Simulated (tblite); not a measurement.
## Molecular dynamics, with input and output: C6H3O3S (charge −1) (part 1 of 2)

System: C6H3O3S, charge −1.
Method: GFN2-xTB Langevin dynamics, gas phase (tblite 0.8.0).

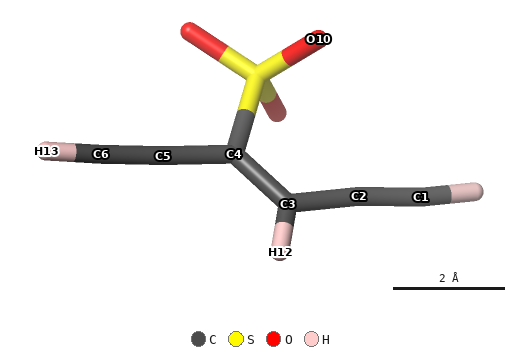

Fig. 1: The input geometry (stick view, seen at a tilt; atoms are numbered from 1 in the order of the input).

### Key numbers

| quantity | value |
| --- | --- |
| outcome | finished |
| mean temperature over the second half | 269 K |
| trajectory | 41 frames kept, 1000 fs |
| hardware | 1 CPU thread, shared host |
| wall time | 45 s |
| peak memory | 0.18 GiB |

### The input
```
{"job": {"kind": "md", "xc": "GFN2-xTB", "basis": "xTB", "temperature": 300, "steps": 2000, "every": 50}, "charge": -1, "multiplicity": 1}
C      2.901080     0.518044    -0.809832
C      1.879191    -0.068625    -0.570374
C      0.778996    -0.902596    -0.319482
C     -0.409104    -0.408749     0.038745
C     -1.555018    -1.136604     0.316016
C     -2.576293    -1.724985     0.570719
S     -0.538757     1.424585     0.180544
O     -1.917714     1.688077     0.571945
O     -0.203695     1.888688    -1.160588
O      0.442819     1.753032     1.207512
H      3.725864     1.138713    -0.994759
H      0.953261    -1.972808    -0.431897
H     -3.485017    -2.196287     0.799979
```

The first line tells a small driver script what to run in tblite; the rest is the geometry in Å.

Launch command:
```bash
OMP_NUM_THREADS=1 python <driver script> task.json out
```

### The program's output
```
t/fs     T/K      E/eV
    0.0   250.0   -813.70448
   25.0   196.0   -813.49995
   50.0   238.1   -813.42556
   75.0   269.1   -813.48772
  100.0   187.2   -813.40699
  125.0   269.4   -813.39663
  150.0   230.1   -813.34513
  175.0   316.1   -813.47442
  200.0   193.7   -813.17735
  225.0   322.6   -813.39396
  250.0   286.7   -813.31884
  275.0   247.3   -813.36932
  300.0   269.8   -813.42229
  325.0   247.5   -813.35163
  350.0   286.2   -813.30776
  375.0   360.0   -813.35227
  400.0   312.9   -813.33199
  425.0   278.6   -813.26775
  450.0   250.5   -813.33419
  475.0   263.2   -813.24615
  500.0   287.8   -813.20149
  525.0   406.0   -813.38794
  550.0   242.1   -813.26531
  575.0   254.7   -813.29924
  600.0   193.9   -813.34934
  625.0   289.9   -813.42036
  650.0   233.6   -813.15470
  675.0   396.4   -813.33353
  700.0   181.5   -813.24141
  725.0   246.5   -813.35611
  750.0   207.3   -813.33413
  775.0   233.0   -813.34988
  800.0   175.1   -813.31476
  825.0   275.2   -813.37037
  850.0   221.5   -813.12613
  875.0   304.9   -813.32726
  900.0   340.6   -813.28562
  925.0   373.3   -813.18967
  950.0   364.1   -813.22379
  975.0   218.7   -813.23400
 1000.0   207.0   -813.24582
```

### Trajectory as extended XYZ (Å, eV, eV/Å), 35 of the 41 frames kept, from step=0 to step=40
```
13
Properties=species:S:1:pos:R:3:forces:R:3 step=0 time_fs=0.0 energy=-813.70448 temperature=250.0
C     2.9011    0.5180   -0.8098   -0.0007  -0.0005  -0.0015
C     1.8792   -0.0686   -0.5704    0.0010  -0.0002   0.0012
C     0.7790   -0.9026   -0.3195    0.0004  -0.0006   0.0021
C    -0.4091   -0.4087    0.0387   -0.0003  -0.0015   0.0018
C    -1.5550   -1.1366    0.3160   -0.0004  -0.0019   0.0007
C    -2.5763   -1.7250    0.5707   -0.0008   0.0009  -0.0006
S    -0.5388    1.4246    0.1805   -0.0009  -0.0026  -0.0045
O    -1.9177    1.6881    0.5719    0.0014   0.0030   0.0006
O    -0.2037    1.8887   -1.1606   -0.0018   0.0041  -0.0010
O     0.4428    1.7530    1.2075    0.0007   0.0014   0.0045
H     3.7259    1.1387   -0.9948   -0.0007  -0.0007  -0.0017
H     0.9533   -1.9728   -0.4319    0.0017  -0.0005   0.0003
H    -3.4850   -2.1963    0.8000    0.0005  -0.0010  -0.0019
13
Properties=species:S:1:pos:R:3:forces:R:3 step=1 time_fs=25.0 energy=-813.49995 temperature=196.0
C     2.9052    0.4939   -0.8491    0.0660   0.2052  -0.1735
C     1.8627   -0.0404   -0.5848   -1.1863  -0.6690   0.3078
C     0.7380   -0.8784   -0.2756    0.3884   1.1444   0.2900
C    -0.4634   -0.3889    0.0884    1.6916   0.3764  -0.8629
C    -1.6017   -1.0843    0.3578   -0.8067  -0.8762   0.2213
C    -2.5523   -1.8130    0.5402   -0.3923   0.1116   0.1513
S    -0.5441    1.4543    0.1519   -1.1614  -1.5915   1.3650
O    -1.9260    1.6201    0.6082    0.0457   0.7389  -0.5682
O    -0.1924    1.8749   -1.1716   -0.0275   0.6378  -0.9395
O     0.4090    1.7346    1.1969    0.7530   0.5403   0.4108
H     3.6878    1.1333   -1.1381    0.0229  -0.1048   0.0959
H     0.9605   -1.9229   -0.2388    0.0785  -0.6924  -0.1618
H    -3.5051   -2.2393    0.7554    0.5281   0.1794  -0.1362
13
Properties=species:S:1:pos:R:3:forces:R:3 step=2 time_fs=50.0 energy=-813.42556 temperature=238.1
C     2.7951    0.5208   -0.8295   -0.2788   0.0584   0.3684
C     1.7542   -0.0047   -0.5128    0.5069  -0.4193  -0.0040
C     0.7221   -0.9290   -0.2192    0.6311   0.5221  -0.8982
C    -0.4672   -0.4178    0.0759    0.3535   0.8285   0.2178
C    -1.5997   -1.1239    0.3653    1.0033   0.5626  -0.3168
C    -2.5616   -1.8048    0.5029   -1.2152  -0.9694   0.1931
S    -0.5742    1.4341    0.2168   -0.7212   1.0481   0.2250
O    -2.0176    1.6789    0.5388    1.7994  -0.3376   0.2242
O    -0.2594    1.9948   -1.1073    0.1644  -0.6305   0.5187
O     0.4372    1.7779    1.2591   -1.3448  -0.4548  -0.8643
H     3.5864    1.2096   -0.9087   -0.0693  -0.0710  -0.1863
H     0.9383   -1.9793   -0.4397   -0.1202   0.1695   0.3373
H    -3.3718   -2.4277    0.6401   -0.7092  -0.3067   0.1852
13
Properties=species:S:1:pos:R:3:forces:R:3 step=4 time_fs=100.0 energy=-813.40699 temperature=187.2
C     2.7443    0.6417   -0.6347    0.5229   0.0246   0.1311
C     1.8560   -0.1600   -0.5641   -1.4204  -0.3582   0.4580
C     0.6587   -0.9295   -0.3643    0.5498   1.0894  -0.2650
C    -0.4930   -0.3313    0.0035   -0.4763  -1.9512   0.2714
C    -1.6698   -1.1191    0.2345    1.0706   0.7763  -0.3462
C    -2.6890   -1.7472    0.3742    0.4911   0.0242   0.0171
S    -0.5713    1.4619    0.2512   -0.4415  -0.7981  -2.2914
O    -1.9330    1.7229    0.5955   -1.6991   0.3839   0.2157
O    -0.1932    1.9001   -1.0916    0.1055   0.3922   0.1928
O     0.3159    1.7360    1.3140    1.9856   0.5476   1.6940
H     3.6187    1.2268   -0.6044   -0.1316  -0.0172  -0.1894
H     0.7762   -1.9867   -0.5740   -0.2146  -0.1273   0.0790
H    -3.4597   -2.4259    0.5576   -0.3421   0.0139   0.0329
13
Properties=species:S:1:pos:R:3:forces:R:3 step=5 time_fs=125.0 energy=-813.39663 temperature=269.4
C     2.8214    0.5318   -0.4138    0.3993   0.3935  -0.5198
C     1.7702   -0.0364   -0.5125    0.1429  -0.2007  -0.0268
C     0.6910   -0.9052   -0.4327   -0.9700   1.1344   0.9571
C    -0.4604   -0.3801    0.0533   -0.5577  -1.7211  -0.6908
C    -1.6582   -1.1065    0.1455    0.4702   0.3589   0.0797
C    -2.6908   -1.7123    0.2923   -0.5527   0.0557  -0.3645
S    -0.6082    1.4055    0.2604    0.9079   1.5476  -0.9920
O    -2.0006    1.7911    0.5247    0.6571  -0.6310   0.3586
O    -0.1577    1.9185   -1.0553   -0.3314  -0.4701   0.6113
O     0.3839    1.6682    1.3090   -0.7534   0.0248   0.1581
H     3.5552    1.2334   -0.6542    0.3534   0.1541   0.2635
H     0.8734   -1.9293   -0.6702   -0.1799  -0.5929  -0.1143
H    -3.6906   -2.0508    0.1840    0.4143  -0.0532   0.2798
13
Properties=species:S:1:pos:R:3:forces:R:3 step=6 time_fs=150.0 energy=-813.34513 temperature=230.1
C     2.9002    0.5356   -0.4184    0.4222   0.1866   0.2074
C     1.8032    0.0410   -0.4749    0.7136   0.8384   0.3446
C     0.7217   -0.7956   -0.3902   -2.2249  -1.6019   0.5468
C    -0.5562   -0.4517   -0.0301    2.7943   1.0142  -0.4803
C    -1.7025   -1.1460    0.1701   -0.5547  -0.5970  -0.2255
C    -2.7526   -1.7540    0.1472    0.5929   0.4014   0.3534
S    -0.6025    1.4123    0.2509   -0.5160   0.3194   0.5025
O    -2.0285    1.6945    0.5754    1.3833  -0.0869  -0.4554
O    -0.1312    1.9329   -1.0481   -0.4218  -0.1896   0.9281
O     0.3098    1.6624    1.3996   -0.8114  -0.3768  -1.1727
H     3.8047    1.0479   -0.2176   -0.3299  -0.0601  -0.3261
H     1.0370   -1.8628   -0.4893   -0.5101   0.4644  -0.1496
H    -3.6804   -2.0891    0.4659   -0.5376  -0.3120  -0.0731
13
Properties=species:S:1:pos:R:3:forces:R:3 step=7 time_fs=175.0 energy=-813.47442 temperature=316.1
C     2.8787    0.5131   -0.5116   -1.5856  -0.5669   0.0708
C     1.7497    0.0680   -0.3877    1.8536   0.6944  -0.3806
C     0.6644   -0.7857   -0.3503   -1.4238  -1.1013   0.1312
C    -0.5920   -0.3936   -0.0294    2.0469   0.2367   0.0326
C    -1.6962   -1.1922    0.1097    1.4670   0.9335  -0.4275
C    -2.7482   -1.7345    0.2225   -1.9852  -1.4989  -0.1270
S    -0.6113    1.4181    0.2776   -0.7123   0.1792   0.1189
O    -2.0167    1.6294    0.6321    0.1974   0.4660  -0.3066
O    -0.1772    1.9871   -1.0097   -0.2793  -0.2235   0.7407
O     0.2816    1.6501    1.4124    0.0779  -0.1339  -0.4113
H     3.7200    1.1103   -0.6479    0.2815   0.2159   0.0870
H     0.8612   -1.8479   -0.6120    0.0436   0.5045   0.1669
H    -3.5488   -2.4172    0.1239    0.0183   0.2943   0.3052
13
Properties=species:S:1:pos:R:3:forces:R:3 step=8 time_fs=200.0 energy=-813.17735 temperature=193.7
C     2.7714    0.5843   -0.5619    1.0597   0.8474   0.0182
C     1.7487   -0.0069   -0.3743   -0.3907  -1.2722   0.0980
C     0.6739   -0.9318   -0.2821    2.5556  -0.6914  -0.9853
C    -0.4668   -0.4452    0.0750   -3.4197   1.1560  -0.1003
C    -1.6905   -1.1001    0.0015   -2.7527  -2.2762   1.6441
C    -2.6706   -1.8369    0.2505    2.6379   2.4625  -0.7538
S    -0.6808    1.4010    0.3469    1.3775  -0.0781  -1.4193
O    -2.0620    1.6531    0.5681   -1.9460  -0.2161   1.2275
O    -0.3103    2.0255   -0.9129    0.7127  -0.2932  -0.6036
O     0.2495    1.6722    1.4147    0.1839   0.0578   0.9003
H     3.5720    1.2878   -0.6061   -0.4798  -0.3952  -0.0546
H     0.7727   -2.0049   -0.5820    0.3664   0.8641   0.2128
H    -3.6756   -2.0955    0.4292    0.0951  -0.1654  -0.1839
13
Properties=species:S:1:pos:R:3:forces:R:3 step=9 time_fs=225.0 energy=-813.39396 temperature=322.6
C     2.6697    0.7014   -0.6035    0.5772   0.4005  -0.0709
C     1.8295   -0.0942   -0.3407   -2.1699  -1.5550   0.2095
C     0.6840   -0.9505   -0.2022    1.4079   0.7224  -0.3212
C    -0.4979   -0.4319    0.0266   -3.0236  -0.0046   1.1534
C    -1.7187   -1.2157    0.2219    2.8138   1.5826  -0.7333
C    -2.6973   -1.8984    0.2159   -0.8585  -0.7943   0.0069
S    -0.7327    1.3946    0.3083    1.1041  -0.3850  -0.4213
O    -2.1382    1.5025    0.6280   -0.6497   0.2931  -0.1875
O    -0.2968    1.9691   -0.9815   -0.4682  -0.1754   0.8351
O     0.1265    1.7076    1.4536   -0.0026  -0.0820  -0.3794
H     3.4011    1.4164   -0.6939    0.7168   0.5809  -0.1362
H     0.7670   -1.9971   -0.3702    0.5195  -0.8278  -0.0611
H    -3.5348   -2.5382    0.2480    0.0332   0.2446   0.1059
13
Properties=species:S:1:pos:R:3:forces:R:3 step=11 time_fs=275.0 energy=-813.36932 temperature=247.3
C     2.7955    0.5966   -0.4220    0.1765   0.6207  -0.0582
C     1.7288    0.0632   -0.2698   -0.2703  -0.2326   0.0800
C     0.7350   -0.8975   -0.1731   -2.0441  -0.8467   0.4036
C    -0.5528   -0.6070    0.1759    0.9833   0.9374  -0.1775
C    -1.7156   -1.3427    0.2001   -1.3206  -1.3313  -0.1413
C    -2.7633   -1.9854    0.1894    1.7349   1.0485  -0.1354
S    -0.8452    1.2724    0.3095    0.9889  -0.7221   2.4142
O    -2.2655    1.4934    0.4992   -0.2313  -0.1265   0.5438
O    -0.3967    1.6721   -0.9697    0.7924   0.8080  -2.4433
O     0.0667    1.7254    1.4026   -1.2522  -0.5878  -0.7530
H     3.4206    1.4259   -0.5340    0.4072   0.0178  -0.0174
H     1.0136   -1.9360   -0.4199   -0.0059   0.3349   0.1103
H    -3.6860   -2.4704    0.0584    0.0412   0.0798   0.1744
13
Properties=species:S:1:pos:R:3:forces:R:3 step=12 time_fs=300.0 energy=-813.42229 temperature=269.8
C     2.7810    0.6150   -0.3349   -0.0765  -0.0484  -0.0781
C     1.7131    0.0640   -0.2651   -0.5646  -0.7344   0.2769
C     0.6444   -0.8663   -0.1187    0.7190  -0.5008  -0.3390
C    -0.6090   -0.5624    0.1987   -0.0916  -0.8483  -0.0601
C    -1.6899   -1.4356    0.2746    0.5708   0.7305  -0.0799
C    -2.7814   -1.9334    0.2227   -0.6608  -0.3598   0.2647
S    -0.9068    1.1936    0.2571   -0.0226   0.1228   2.0720
O    -2.3078    1.3983    0.5175   -1.1020   0.1175  -0.5018
O    -0.3878    1.5532   -1.0160    0.2226   0.9782  -1.9642
O    -0.1190    1.6491    1.3855    0.6630   0.2019   0.4065
H     3.6340    1.2158   -0.4455   -0.0538   0.0758   0.0162
H     0.8691   -1.9244   -0.3383    0.3332   0.3806   0.1213
H    -3.7252   -2.3743    0.3578    0.0633  -0.1155  -0.1344
13
Properties=species:S:1:pos:R:3:forces:R:3 step=13 time_fs=325.0 energy=-813.35163 temperature=247.5
C     2.7179    0.6409   -0.1757   -0.7821  -0.2530  -0.6839
C     1.6645    0.0344   -0.2870    1.0292  -0.1581   0.7957
C     0.6655   -0.9757   -0.0795    1.8390   0.6764  -0.2371
C    -0.5560   -0.6425    0.2362   -2.2608   0.4854   0.1409
C    -1.7058   -1.4323    0.3248    0.4372   0.1971   0.1728
C    -2.8102   -1.9101    0.4015    0.2533  -0.1872  -0.0591
S    -0.9285    1.1816    0.2798   -1.5991  -0.8083  -0.7359
O    -2.4209    1.2601    0.4227    1.9401   0.2285  -0.0635
O    -0.4711    1.5322   -1.0913   -0.0921   0.3871   1.4863
O    -0.1899    1.6248    1.4673   -0.1456   0.2719  -0.8584
H     3.5314    1.3192   -0.3553   -0.6756  -0.4482   0.2342
H     0.9970   -1.9975   -0.1127    0.2494  -0.4049  -0.2427
H    -3.6916   -2.4721    0.4059   -0.1930   0.0132   0.0507
13
Properties=species:S:1:pos:R:3:forces:R:3 step=14 time_fs=350.0 energy=-813.30776 temperature=286.2
C     2.6605    0.7255   -0.2385   -2.7182  -2.4584   0.3312
C     1.7147   -0.0341   -0.1083    0.2405   0.0608  -0.3877
C     0.6622   -1.0404   -0.0636    1.8507   1.7992  -0.0476
C    -0.5758   -0.6845    0.1935   -0.7383   0.4429   0.2396
C    -1.7331   -1.3901    0.4069   -0.5335  -0.7327  -0.0523
C    -2.7723   -1.9687    0.6228   -0.1178   0.0739  -0.1423
S    -0.9847    1.0726    0.2659   -0.8610   2.5691  -2.4062
O    -2.4546    1.1865    0.3323    0.7297  -0.5143   0.4453
O    -0.5043    1.6929   -1.0029   -0.1902  -1.1847   0.5785
O    -0.2644    1.6501    1.3661    0.3597  -0.1721   1.4647
H     3.3920    1.4187   -0.1660    1.1928   1.1637  -0.0128
H     0.9566   -2.0411   -0.2161    0.4300  -1.0701  -0.0819
H    -3.7660   -2.3133    0.7363    0.3558   0.0228   0.0716
13
Properties=species:S:1:pos:R:3:forces:R:3 step=15 time_fs=375.0 energy=-813.35227 temperature=360.0
C     2.5711    0.6441   -0.1736    2.4138   2.2632  -0.5062
C     1.7445   -0.1905   -0.0137   -1.9379  -0.9483  -0.2228
C     0.6727   -1.1224    0.0407    0.6322   0.5963   0.5401
C    -0.5841   -0.7270    0.2588    0.1515   0.8960  -0.4798
C    -1.7213   -1.4675    0.5034    1.1238   0.3242  -0.3306
C    -2.7395   -2.0147    0.8027   -1.2781  -0.8690   0.3515
S    -1.0389    1.1470    0.2288    1.1368  -1.4421  -1.9784
O    -2.4829    1.0751    0.3134   -0.3640   0.5505  -0.2838
O    -0.4521    1.6837   -1.0429   -1.0254  -0.6656   1.4885
O    -0.3790    1.5881    1.4196    0.4987   0.7796   1.1052
H     3.3419    1.4092   -0.3303   -1.0531  -1.1328   0.3499
H     1.0695   -2.1287    0.0280   -0.4513  -0.5092   0.0238
H    -3.6343   -2.5185    1.0452    0.1528   0.1572  -0.0573
13
Properties=species:S:1:pos:R:3:forces:R:3 step=16 time_fs=400.0 energy=-813.33199 temperature=312.9
C     2.5664    0.5013   -0.1105   -1.1737  -1.1148   0.1163
C     1.6231   -0.2497   -0.0439    1.2848   1.4982   0.0253
C     0.6402   -1.1456    0.2401   -1.4767  -0.9384   0.0348
C    -0.6455   -0.7023    0.3071    1.7337  -0.4357  -0.0425
C    -1.7267   -1.4938    0.5435   -0.7264  -0.4052   0.3414
C    -2.7056   -2.1265    0.8506   -0.1029  -0.0179  -0.0969
S    -1.0594    1.0973    0.2647   -0.2720  -0.6422   0.4732
O    -2.4986    1.1397    0.2905   -1.1176  -0.0856  -0.0377
O    -0.5492    1.5375   -1.0187    0.8560   0.4720   0.0776
O    -0.5131    1.5619    1.5404    0.6835   0.2141  -0.6473
H     3.0734    1.3363   -0.3644    1.2515   1.2902  -0.3567
H     1.0164   -2.1868    0.3241   -0.7809   0.3408   0.0515
H    -3.6249   -2.5849    1.0340   -0.1592  -0.1754   0.0609
13
Properties=species:S:1:pos:R:3:forces:R:3 step=18 time_fs=450.0 energy=-813.33419 temperature=250.5
C     2.6733    0.3380   -0.1093   -2.0347  -1.1086   0.5326
C     1.6304   -0.2180    0.1778   -0.0752  -0.4571  -0.6068
C     0.5435   -1.1634    0.3147    2.6577  -0.4793   0.3492
C    -0.7047   -0.7942    0.4770   -1.8703  -0.9568   0.3383
C    -1.7992   -1.6837    0.6748    1.3127   1.2194  -0.1481
C    -2.7998   -2.2541    1.0110    0.0753  -0.0234  -0.3072
S    -1.1746    0.9681    0.4176    0.5307   0.3431   3.5746
O    -2.6268    1.0011    0.5221    0.0268   0.0484  -0.6711
O    -0.5504    1.3925   -0.7980    0.1330   0.6628  -1.1863
O    -0.5522    1.5202    1.6815   -0.5402  -0.7242  -1.8416
H     3.3543    1.0644   -0.3468    0.8821   0.6685  -0.1136
H     0.8960   -2.2481    0.3928   -0.4910   1.2268  -0.1853
H    -3.6921   -2.7727    1.0187   -0.6069  -0.4196   0.2653
13
Properties=species:S:1:pos:R:3:forces:R:3 step=19 time_fs=475.0 energy=-813.24615 temperature=263.2
C     2.6885    0.2495    0.0704    1.2079   1.1234  -0.4488
C     1.5886   -0.2296    0.0153   -0.5299  -0.5229   0.9830
C     0.5803   -1.1667    0.3547    1.4339   0.4981  -1.2802
C    -0.6776   -0.8531    0.5597   -0.0318   1.3468  -0.0009
C    -1.6927   -1.7090    0.7600   -2.1049  -1.2367   0.3328
C    -2.7742   -2.2580    0.8236    0.0865  -0.4277   0.6567
S    -1.1801    0.9285    0.5515    1.0740   1.1885   1.7062
O    -2.6302    1.0137    0.5728   -0.1071  -0.3300   0.5134
O    -0.6711    1.3720   -0.7352    0.6187   0.1852  -0.0759
O    -0.4908    1.5023    1.7906   -1.2050  -1.0751  -2.2949
H     3.5225    0.9116   -0.0916   -0.6708  -0.5567   0.1071
H     0.9349   -2.1690    0.1832   -0.0845  -0.5928   0.2771
H    -3.5625   -2.8864    1.1751    0.3129   0.3998  -0.4755
13
Properties=species:S:1:pos:R:3:forces:R:3 step=20 time_fs=500.0 energy=-813.20149 temperature=287.8
C     2.7481    0.2904    0.0944   -1.2175  -0.6731  -0.0203
C     1.7109   -0.3289    0.0694   -1.2115  -0.0336   0.1658
C     0.5530   -1.1834    0.1420   -0.8692   1.4846   1.2417
C    -0.7132   -0.9034    0.6003    2.1652   1.3986  -0.6458
C    -1.8043   -1.6812    0.8204    0.7439  -0.0195  -0.5330
C    -2.7967   -2.3519    0.8246   -0.1022  -0.1594  -0.0316
S    -1.2156    0.9105    0.6231    2.8057   0.3168  -0.6096
O    -2.6417    1.0332    0.7032   -1.0061  -0.2124   0.0866
O    -0.6337    1.3184   -0.6833   -0.6709  -0.0976   0.9808
O    -0.4871    1.4434    1.7900   -0.4738  -0.2183  -0.4986
H     3.5316    0.9598    0.1568    0.5993   0.3075  -0.0564
H     0.7919   -2.1958    0.0135    0.3970  -1.4913  -0.2745
H    -3.7459   -2.7120    0.7260   -1.1599  -0.6023   0.1950
```

Hardware used: one thread of Intel Xeon at 2.5 GHz. The machine was shared with other jobs.
